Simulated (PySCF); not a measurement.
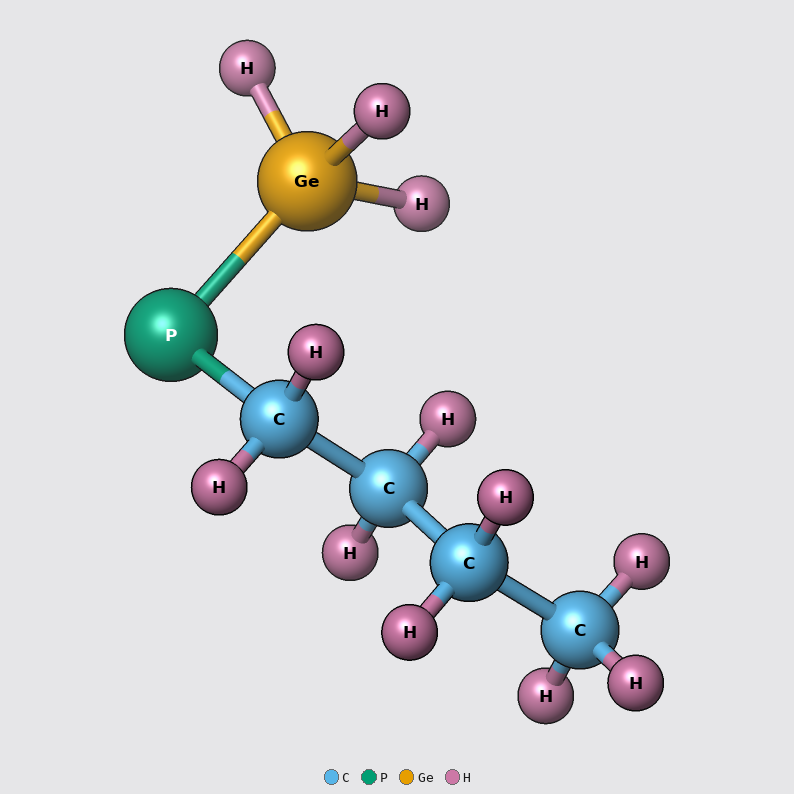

State: charge −1, singlet. The geometry was computed by an optimisation with GFN2-xTB. No frequency run is at hand to confirm it as a minimum. Method: CAM-B3LYP/def2-SVPD, gas phase (PySCF 2.14.0).

Question: What is the mean static polarisability?

Answer: 130.7 bohr³.

Question: Give the HOMO energy (Kohn–Sham orbital) at this level.

Answer: −0.99 eV.

The geometry is semi-empirical. Around Ge, P such bond lengths and angles can be off by a tenth of an ångström or more and by several degrees, and values that hang on the shape move with them.

Time and hardware: the TDDFT CAM-B3LYP/def2-SVPD run behind this (18 atoms in its input) needed 59 s (wall time) on one thread of Arm Neoverse V2, with a peak memory of 1.1 GiB. The host was shared with other jobs.
